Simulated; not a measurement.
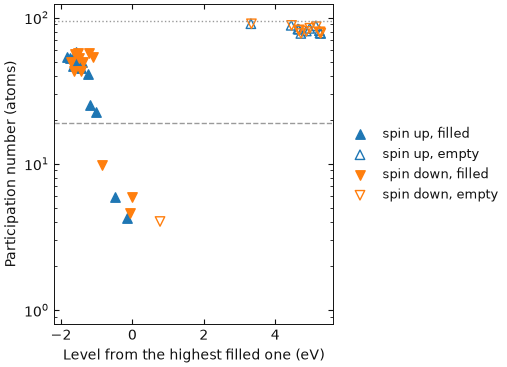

Levels near the gap of a 95-atom cell against the number of atoms over which each spreads (dotted: all atoms; dashed: a fifth of them). Host GaN with a vacancy of Ga.

Structure: Ga$_{47}$N$_{48}$ (defect cell), 95 atoms in the cell, cell charge −2 e.

DFT, HSE06, PAW, plane waves, one k point, (0.25, 0.25, 0.25), 420 eV cutoff.

### Which of these levels are localised (under the dashed line)?

6 of the 48 levels shown spread over less than a fifth of the cell: −0.84 eV (spin down, filled, over about 10 atoms, mostly N), −0.48 eV (spin up, filled, over about 6 atoms, mostly N), −0.17 eV (spin up, filled, over about 4 atoms, mostly N), −0.08 eV (spin down, filled, over about 5 atoms, mostly N), 0.00 eV (spin down, filled, over about 6 atoms, mostly N) and 0.77 eV (spin down, empty, over about 4 atoms, mostly N).

### How far apart are the highest filled and the lowest empty level?

The lowest empty level lies 0.77 eV above the highest filled one.

### What is the spin state?

The cell's moment is 1.0 μB.

One k point in a finite cell, so levels carry errors of tenths of an eV.

Cost: the HSE06 single point behind this (95 atoms in its input) took 2.4 min of wall time on one NVIDIA GB300 GPU, with 8 threads of Arm Neoverse V2. The host was shared, so the time is rough. The program was a development build.
